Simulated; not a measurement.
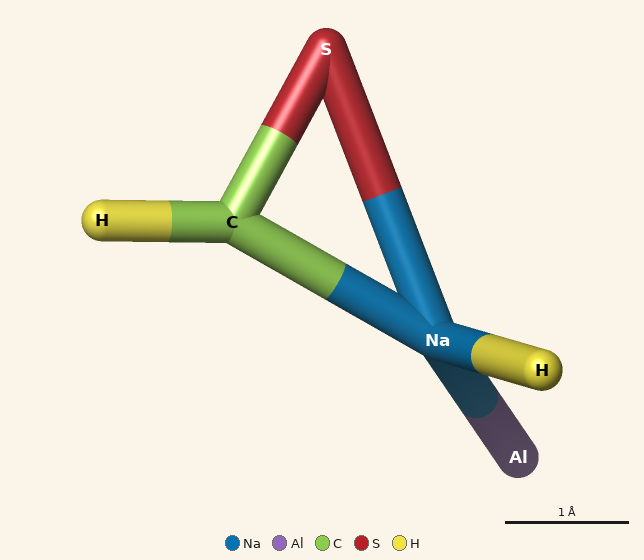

Starting geometry of the run.

Input:

```yaml
crystal:
  periodic: [false, false, false]
  atoms:
    - {symbol: Na, position_ang: [-0.424465, 0.647786, -0.342276]}
    - {symbol: Al, position_ang: [-2.911451, -0.263713, -1.473050]}
    - {symbol: C, position_ang: [0.959974, -0.626041, 0.228306]}
    - {symbol: S, position_ang: [0.301555, -0.635668, 1.729253]}
    - {symbol: H, position_ang: [0.375897, 2.435643, -0.132784]}
    - {symbol: H, position_ang: [1.843228, -1.234667, 0.028447]}
basis:
  gaussian: {orbitals: def2-SVP}
hamiltonian: {xc: pbe, dispersion: d4}
relax: {f_tol: 0.03, max_steps: 250}
```

Command:

```sh
dft run in.yaml --threads 2 --pin off --events-out ev --progress --plain --max-ram 4352MiB
```

Output (its end):

```
mean field -22896.29297631 eV, -841.4232472146 hartree, gradient 2.1e-5 eV, S^2 0.000000; 2 other end points of the search recorded, 0 dependent functions left out
the calculation of the forces begins
reference -22896.29302170 eV, -841.4232488826 hartree; 24, 24 occupied and 51, 51 virtual orbitals, 847 factors
Total energy: -22896.44931703 eV, -841.4289926301 hartree
Atom 0 at     0.698139     1.726821     0.759143 Å, force    -0.004740    -0.000751    -0.004548 eV/Å
Atom 1 at    -1.178457     0.086531    -1.016421 Å, force     0.014706     0.008917     0.019447 eV/Å
Atom 2 at     0.358910    -0.782035    -0.096881 Å, force    -0.011131     0.020186    -0.024380 eV/Å
Atom 3 at     0.301477    -0.724310     1.626104 Å, force     0.003929    -0.020808    -0.009524 eV/Å
Atom 4 at    -0.851741     1.735488    -0.742929 Å, force    -0.004830    -0.001937    -0.008208 eV/Å
Atom 5 at     0.816411    -1.719154    -0.491120 Å, force     0.002066    -0.005605     0.027212 eV/Å
Dipole moment:     0.694903     1.013078     0.122588 e Å
```

Cost: the run behind this (6 atoms in its input) needed 52 s of wall time on 2 threads of Arm Neoverse V2. The host was shared, so the time is rough. The program was a development build.
